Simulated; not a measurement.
# Polarity and tunnelling in TaN/SiC/NbB2, part 3 of 7

Wanted: the change of resistance of TaN/SiC/NbB2 with the barrier's polarity. The lower electrode is TaN rock salt(111), the upper one NbB2 AlB2(0001); the barrier is SiC wurtzite(0001) (whole bilayers). In the first transport cell, after relaxation, the nearest pair of electrode and barrier is Ta–C at 2.15 Å, along the normal, at the lower face and Nb–C at 2.67 Å, along the normal, at the upper one. All share a net of side 3.125 Å, which strains the lower electrode by +0.0 %, the upper one by +0.5 % and the barrier by +1.1 %, against typed lattice constants near PBE's. The first steps treat the bulk electrodes alone.

PBE DFT, plane waves, PAW files (the session's first sound run).

So far: The starting structure; Layer spacing of the electrode, 6 atoms, electrode TaN rock salt(111); Layer spacing of the electrode, 3 atoms, electrode NbB2 AlB2(0001); Relaxation, polarity C face on the lower electrode.

## 4. Relaxation, polarity C face on the lower electrode (continued)

The steps of the relaxation:

```
step  energy less that of the first step (eV)  largest force component (eV/Å)
   1                                   0.0000                          5.0125
   2                                  -1.2641                          1.3245
   3                                  -1.5737                          0.4815
   4                                  -1.6548                          0.2438
   5                                  -1.6604                          0.1217
   6                                  -1.6615                          0.0238
   7                                  -1.6615                          0.0224
```

The run keeps the 6 symmetry operations that it works with, so distortions that break them were not tested.

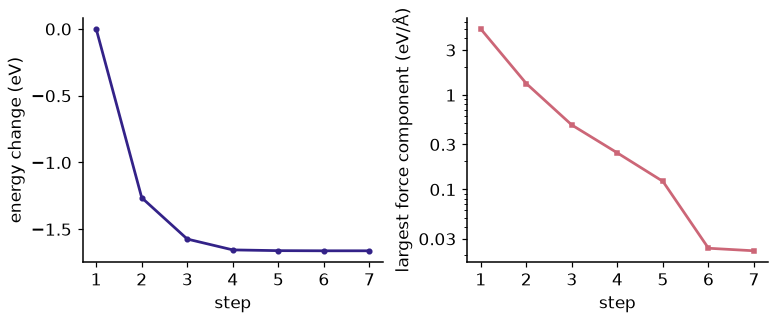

Energy and largest force along the relaxation.

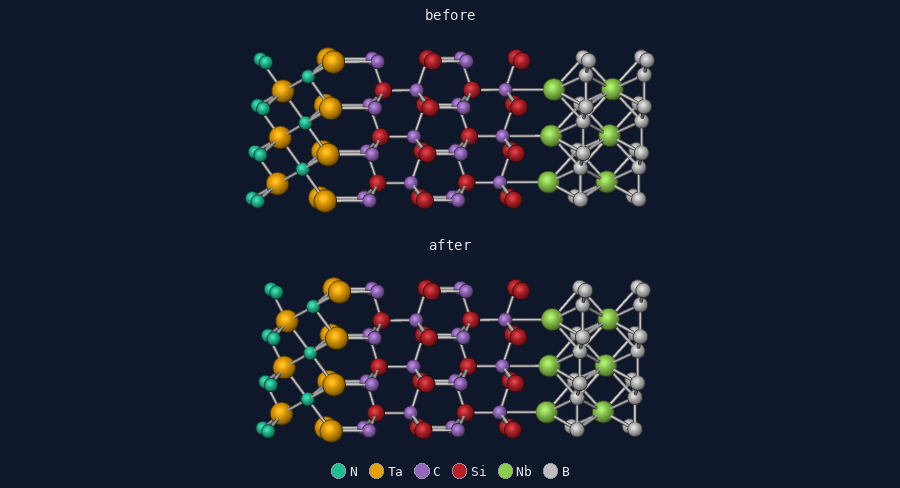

The structure before and after the relaxation, drawn at the same scale. Bonds to atoms that aren't drawn are left out.

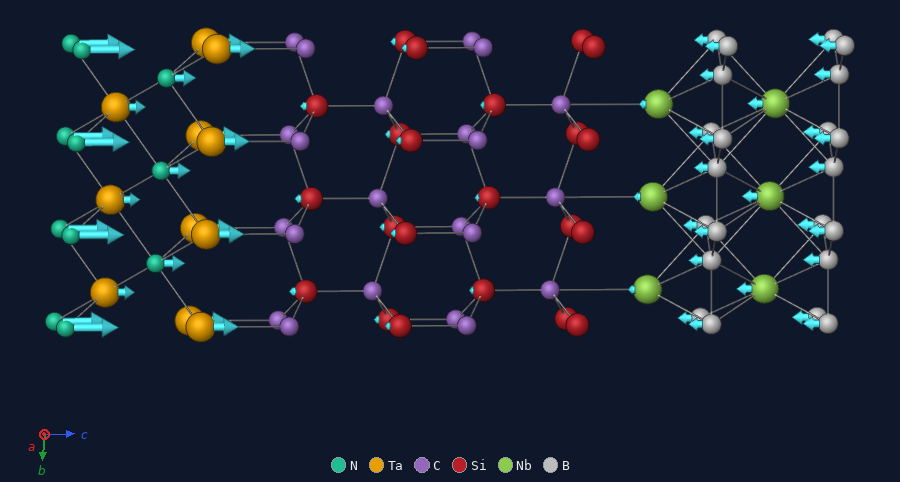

Displacements in the relaxation, exaggerated; the longest in the cell stands for 0.59 Å. Bonds to atoms that aren't drawn are left out. 1×3×1 cells are drawn. Some periodic images of atoms are drawn too.

The atoms that moved most (Å):

```
atom     dx     dy      dz  length
  N1  0.000  0.000   0.593   0.593
 Ta4  0.000  0.000   0.340   0.340
  N3  0.000  0.000   0.286   0.286
 Ta2  0.000  0.000   0.228   0.228
 B18  0.000  0.000  -0.221   0.221
 B17  0.000  0.000  -0.220   0.220
Nb16  0.000  0.000  -0.207   0.207
 B14  0.000  0.000  -0.189   0.189
```

Numbers from this step:

| Item | Value |
| --- | --- |
| free energy | -33913.9087 eV |
| Fermi energy | 6.175 eV |
| work function, upper face | 6.231 eV |
| work function, lower face | 5.671 eV |
| dipole moment | -0.02615 e·Å |
| dipole field | -0.01488 V/Å |

The largest force component on a free atom ends at 0.022 eV/Å. The work functions of the outer faces are 5.67 and 6.23 eV.

## 5. The open system: T(E), polarity C face on the lower electrode, gap between the electrodes 12.38 Å

This step: PBE DFT, plane waves, PAW files; ballistic transmission by layer matching between semi-infinite leads.

System of this step: TaN/SiC/NbB2. The cell holds 45 atoms: 8 Ta, 7 N, 4 C, 4 Si, 8 Nb and 14 B. Its edges and angles: a = 3.125 Å, b = 3.125 Å, c = 67.377 Å, α = 90.0°, β = 90.0°, γ = 120.0°. Regions: left electrode, 15 atoms (8 Ta and 7 N); barrier, 8 atoms (4 C and 4 Si); right electrode, 22 atoms (8 Nb and 14 B). Vacuum lies along c.

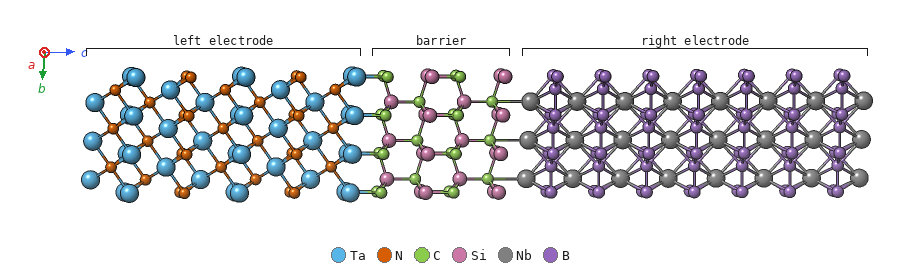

The cell of this step (tantalum blue, nitrogen orange, carbon green, silicon pink, niobium grey, boron purple). Bonds to atoms that aren't drawn are left out. 1×3×1 cells are drawn. Some periodic images of atoms are drawn too.

The relaxed core is set between ideal electrode layers (this cell holds 8 atomic planes between the electrodes; where that differs from the relaxed slab, whole periods were copied in or cut out without a new relaxation), which the solver continues as semi-infinite leads. A wide energy window on a coarse mesh (12×12) shows where the Fermi level lies against the barrier's bands; the projected density of states shows how far the metals' states reach in.

Contents of input.yaml:

```yaml
crystal:
  lattice:
    - [3.125, 0.0, 0.0]
    - [-1.5625, 2.7063293868, 0.0]
    - [0.0, 0.0, 67.3769018436]
  atoms:
    - { symbol: Ta, position: [0.33333333, 0.66666667, 0.1038931712] }
    - { symbol: "N", position: [0.66666667, 0.33333333, 0.1227877109] }
    - { symbol: Ta, position: [0.0, 0.0, 0.1416822505] }
    - { symbol: "N", position: [0.33333333, 0.66666667, 0.1605767901] }
    - { symbol: Ta, position: [0.66666667, 0.33333333, 0.1794713297] }
    - { symbol: "N", position: [0.0, 0.0, 0.1983658694] }
    - { symbol: Ta, position: [0.33333333, 0.66666667, 0.217260409] }
    - { symbol: "N", position: [0.66666667, 0.33333333, 0.2361549486] }
    - { symbol: Ta, position: [0.0, 0.0, 0.2550494883] }
    - { symbol: "N", position: [0.33333333, 0.66666667, 0.2739440279] }
    - { symbol: Ta, position: [0.66666667, 0.33333333, 0.2928385675] }
    - { symbol: "N", position: [0.0, 0.0, 0.3117331071] }
    - { symbol: Ta, position: [0.33333333, 0.66666667, 0.3306276468] }
    - { symbol: "N", position: [0.66666667, 0.33333333, 0.3495221864] }
    - { symbol: Ta, position: [0.0, 0.0, 0.369261845] }
    - { symbol: C, position: [0.0, 0.0, 0.4012276138] }
    - { symbol: Si, position: [0.33333333, 0.66666667, 0.4092930233] }
    - { symbol: C, position: [0.33333333, 0.66666667, 0.4383903837] }
    - { symbol: Si, position: [0.0, 0.0, 0.4469304883] }
    - { symbol: C, position: [0.0, 0.0, 0.4758643057] }
    - { symbol: Si, position: [0.33333333, 0.66666667, 0.4844328933] }
    - { symbol: C, position: [0.33333333, 0.66666667, 0.5132831988] }
    - { symbol: Si, position: [0.0, 0.0, 0.5221832437] }
    - { symbol: Nb, position: [0.33333333, 0.66666667, 0.5529458132] }
    - { symbol: B, position: [0.66666667, 0.33333333, 0.5761615997] }
    - { symbol: B, position: [0.0, 0.0, 0.5761615997] }
    - { symbol: Nb, position: [0.33333333, 0.66666667, 0.6007727711] }
    - { symbol: B, position: [0.66666667, 0.33333333, 0.6253839426] }
    - { symbol: B, position: [0.0, 0.0, 0.6253839426] }
    - { symbol: Nb, position: [0.33333333, 0.66666667, 0.6499951141] }
    - { symbol: B, position: [0.66666667, 0.33333333, 0.6746062856] }
    - { symbol: B, position: [0.0, 0.0, 0.6746062856] }
    - { symbol: Nb, position: [0.33333333, 0.66666667, 0.699217457] }
    - { symbol: B, position: [0.66666667, 0.33333333, 0.7238286285] }
    - { symbol: B, position: [0.0, 0.0, 0.7238286285] }
    - { symbol: Nb, position: [0.33333333, 0.66666667, 0.7484398] }
    - { symbol: B, position: [0.66666667, 0.33333333, 0.7730509714] }
    - { symbol: B, position: [0.0, 0.0, 0.7730509714] }
    - { symbol: Nb, position: [0.33333333, 0.66666667, 0.7976621429] }
    - { symbol: B, position: [0.66666667, 0.33333333, 0.8222733144] }
    - { symbol: B, position: [0.0, 0.0, 0.8222733144] }
    - { symbol: Nb, position: [0.33333333, 0.66666667, 0.8468844858] }
    - { symbol: B, position: [0.66666667, 0.33333333, 0.8714956573] }
    - { symbol: B, position: [0.0, 0.0, 0.8714956573] }
    - { symbol: Nb, position: [0.33333333, 0.66666667, 0.8961068288] }
kpoints:
  mp_grid: { grid: [12, 12, 1] }
scf:
  occupations: { method: fermi_dirac, width: 0.1 }
  max_iter: 150
hamiltonian:
  xc: pbe
output:
  transmission:
    kmesh: [12, 12]
    e_range: [-4, 2]
    de: 0.1
    leads: [[6, 8], [33, 36]]
  dos: { projected: true, e_range: [-6, 5], de: 0.05 }
  write_potential: true
  write_density: true
  volumetric_format: npy
  elf: true
```

On the command line:

```sh
$ dft run input.yaml --threads 4 --pin off --max-ram 10240MiB --backend cpu --events-out ev --progress --plain --runs-dir out
```

Numbers of over 12 decimals in the logs are rounded to 6 here.

The program printed:

```text
[...]
Crystal: 45 atoms, lattice volume = 569.825 Å³
Basis set: ecut = 420 eV, 11037 PW (Γ)
Bands: 204, of which v1, the nominal top of the filled ones, is band 159 counted from 1 (158 counted from 0)
Symmetry: 6 space group operations
[...]
k-points: 19 of 144 (time reversal used)
[...]
SCF iter   1: F=—  HF=-124320.249778 eV  |F-HF|=—  |Δ(HF+E_count)|=         —  Δρ=1.01e-2  dr2=2.10e2  ethr=1.77e-3  ⟨swp⟩=8.2  Hψ=19351  notcnv=0  defer=15
[...]
SCF iter  10: F=-124319.775709 eV  HF=-124319.775709 eV  |F-HF|=3.61e-9  |Δ(HF+E_count)|=   7.77e-9  Δρ=1.09e-6  dr2=1.27e-8  ethr=3.15e-11  ⟨swp⟩=13.8  Hψ=12575  notcnv=0
SCF 1 converged in 10 iterations: F = -124319.775709 eV  dr2 = 1.27e-8
[...]
transmission: 122 of 1216 steps passed
transmission: 244 of 1216 steps passed
[...]
transmission: 1216 of 1216 steps passed
WARN: The output density's exchange-correlation potential varies sharply where the density is thin. Do not read a vacuum level from v_tot or v_xc, or from such a field of the output density. On a cell that repeats whose density bears no net charge and no dipole along the vacuum's axis use v_es (v_loc + v_h of the components); under efield.dipole_correction with no amplitude use v_es + v_field, which holds any externa [...]
SCF converged after 10 iterations
Free energy (F): -124319.775709 eV
[...]
Internal energy: -124319.234184 eV  (E = F + TS)
E sigma→0 (E₀):  -124319.504946 eV
Entropy (-TS):   -0.541525 eV (-12.034 meV/atom)
Fermi energy:    13.854045 eV
[...]
--- Band table (eV; the first three rows and the last of 19) ---
  k-point 0: bands = [... 155 lower, 12.8388, 12.8635, 12.8635, 12.9050, 13.0571, 13.1507, 13.1507, 13.3496, ... 41 higher]
  k-point 1: bands = [... 155 lower, 12.8849, 12.9089, 13.0372, 13.0669, 13.1454, 13.1762, 13.2568, 13.3461, ... 41 higher]
  k-point 2: bands = [... 155 lower, 13.1694, 13.2125, 13.3246, 13.3723, 13.5003, 13.5785, 13.5851, 13.6795, ... 41 higher]
  k-point 18: bands = [... 155 lower, 13.6196, 13.9622, 14.0814, 14.0873, 14.3213, 14.3631, 14.4957, 14.5909, ... 41 higher]
--- Transmission ---
  basis      : 73 plane waves across, 64 finite elements along
  points     : 19, standing for a mesh of 12 x 12
  energies   : 61 from -4.000000 to 2.000000 eV about the Fermi level, 0.100000 eV apart; the leads are filled to 0.000000 eV, and channels, transmission and decay are at 0.000000 eV
  crystal 0  : Ta1N1, at the sites [6, 8], period 2.5461 Å, over 17.82 Å; its Hamiltonian steps by up to 21.4 meV
    offset         : up to 0.0000 Å between an atom of the period and one for which it stands
    channels       : 1.875000e0 a spin
    conductance    : none, the energies end too early or step too widely for 300 K: set another output.transmission.e_range or a lower de, or, where they end at an eighth of basis.ecutwfc, a higher one
    slowest decay  : 0.0248 /Å at (0.3333, 0.3333)
  crystal 1  : Nb1B2, at the sites [33, 36], period 3.3164 Å, over 23.22 Å; its Hamiltonian steps by up to 19.3 meV
[...]
channels       : 1.326389e0 a spin
[...]
slowest decay  : 0.0365 /Å at (0.3333, 0.3333)
  junction   : crystal 0 to crystal 1, 17.06 to 46.86 Å
    transmission   : 1.456479e-2 a spin
[...]
```

The job ended after 3 min (4 threads of Arm Neoverse V2, shared host; peak memory 4.1 GiB).

Reading the cycles: dr2 is the Hartree energy of the density residual (eV), the measure of convergence; HF is the Harris–Foulkes estimate of the energy, which meets the free energy F at convergence.

This run has no spin polarisation although its electron count is odd.

This step gave:

```yaml
free_energy: -124319.7757 eV
fermi_energy: 13.85 eV
level_to_which_the_leads_are_filled: 0 eV from the Fermi level
transmission_at_the_fermi_level_a_spin_zone_mean: 0.01456
channels_of_the_lower_lead: 1.875
channels_of_the_upper_lead: 1.326
potential_step_in_the_lower_lead: 21.4 meV
potential_step_in_the_upper_lead: 19.3 meV
```

One spin. The transmission, zone mean by energy, zero at the Fermi level:

```
energy (eV)  transmission, zone mean
     -4.000                   0.0556
     -3.900                   0.0762
     -3.700                   0.0947
     -3.500                   0.0403
     -3.400                   0.0507
     -3.000                   0.0475
     -2.900                   0.0676
     -2.500                   0.0179
     -2.000                   0.0139
     -1.800                   0.0482
     -1.500                  0.00706
     -1.000                  0.00291
     -0.500                  0.00502
      0.000                   0.0146
      0.500                  0.00638
      1.000                   0.0179
      1.500                   0.0111
      2.000                   0.0457
```

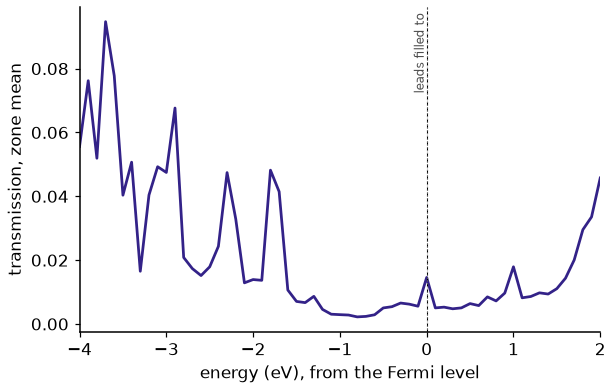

Transmission, zone mean against energy.

One spin. Table of open channels, zone mean by energy, zero at the Fermi level:

```
energy (eV)  lower lead  upper lead
     -4.000       0.333       0.854
     -3.500       0.396       0.868
     -3.000       0.646       0.688
     -2.500       0.812       0.646
     -2.000        1.12       0.229
     -1.500        1.33       0.312
     -1.000        1.54       0.785
     -0.500        1.67        1.08
      0.000        1.88        1.33
      0.500        1.72        1.88
      1.000        2.43        1.92
      1.500        2.94        1.95
      2.000        3.31        1.97
```

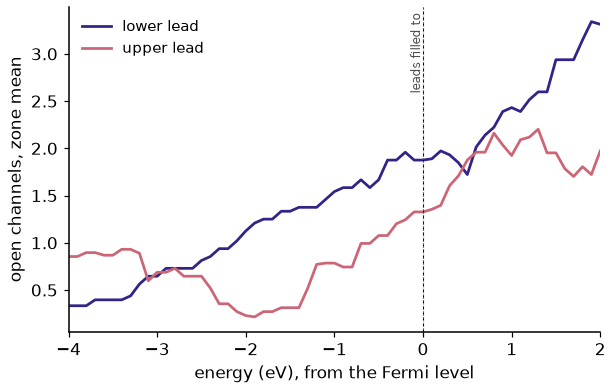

Open channels, zone mean against energy.

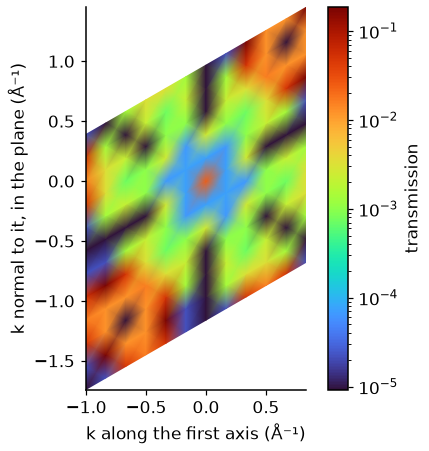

Transmission over k1 and k2. At 0.0000 eV from the Fermi level; zeros and values more than six decades under the largest are shown at that floor.

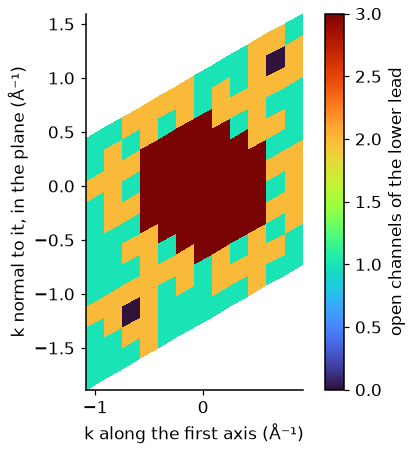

Open channels of the lower lead over k1 and k2. At 0.0000 eV from the Fermi level.

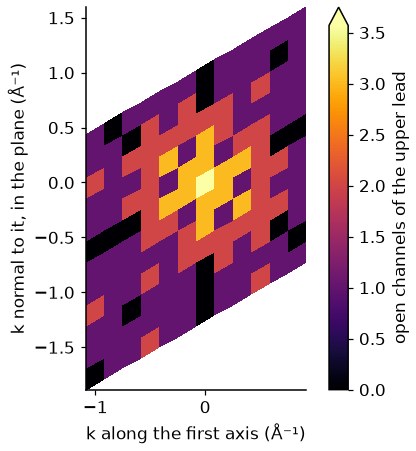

Open channels of the upper lead over k1 and k2. At 0.0000 eV from the Fermi level.

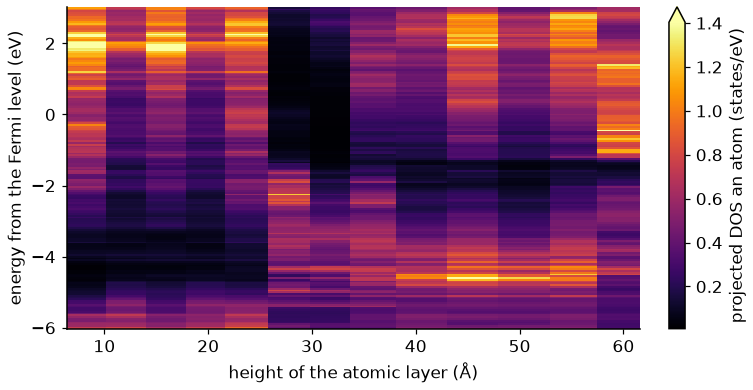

Projected DOS an atom over height of the atomic layer and energy from the Fermi level. Layers: Ta N Ta N Ta N Ta N Ta N Ta N Ta N Ta C Si C Si C Si C Si Nb B2 Nb B2 Nb B2 Nb B2 Nb B2 Nb B2 Nb B2 Nb; projections on atoms miss part of the total, and the computed bands can run out at the top of the range; a column is the mean of 3 neighbouring layers, the last of those left over.

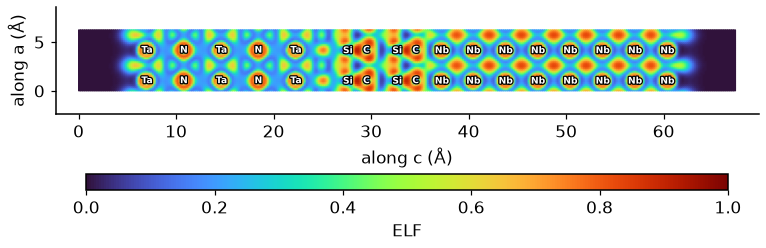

ELF in the ca plane at fractional y = 0.667, with atoms of Ta and N and Si and C and Nb within 0.2 Å of it. It is the smooth field of the valence electrons, not physical close to the nuclei.

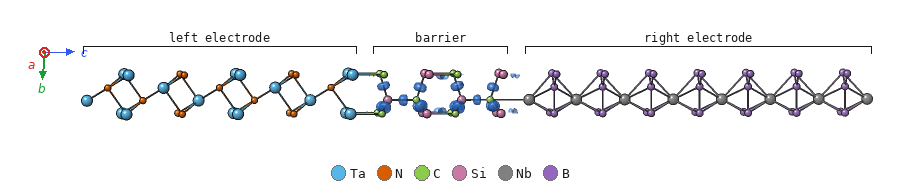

Surface of ELF = 0.85. Bonds to atoms that aren't drawn are left out.

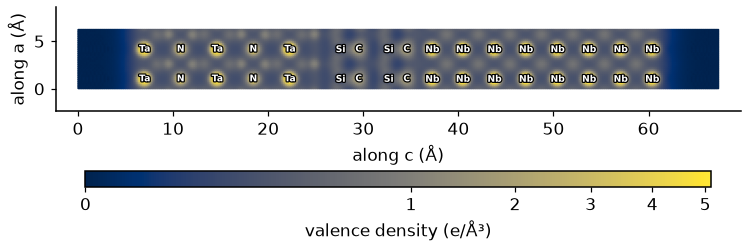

Valence density in the ca plane at fractional y = 0.667, with atoms of Ta and N and Si and C and Nb within 0.2 Å of it. It is the smooth field of the valence electrons, not physical close to the nuclei. The colour scale is stretched toward low values.

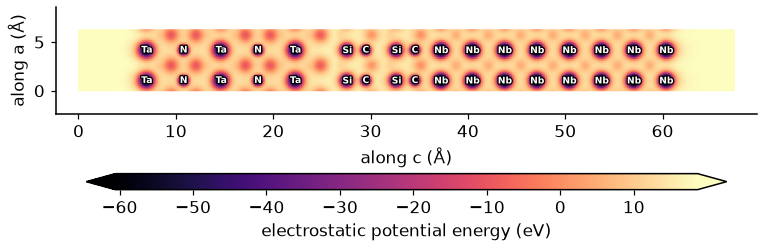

Electrostatic potential energy in the ca plane at fractional y = 0.667, with atoms of Ta and N and Si and C and Nb within 0.2 Å of it. With pseudopotentials it is smooth inside the atoms' cores, unlike the true potential.

At the Fermi level the transmission is 0.015, as a zone mean for one spin on this coarse mesh. At the Fermi level the layers of this cell's barrier hold from 0.014 to 0.12 states an eV and atom. In the worse lead the potential repeats within 21 meV, which the program lets pass.

(Continued in part 4 of 7.)

[Logs are printed without paths, hosts, clocks, repeated set-up lines and the standing remarks that a program may print on its own settings, such as how far it seeks lower states.]

[Hosts, paths, dates, database ids (printed as entryN), source tags and the programs' standing remarks are cut or masked in the printed files.]
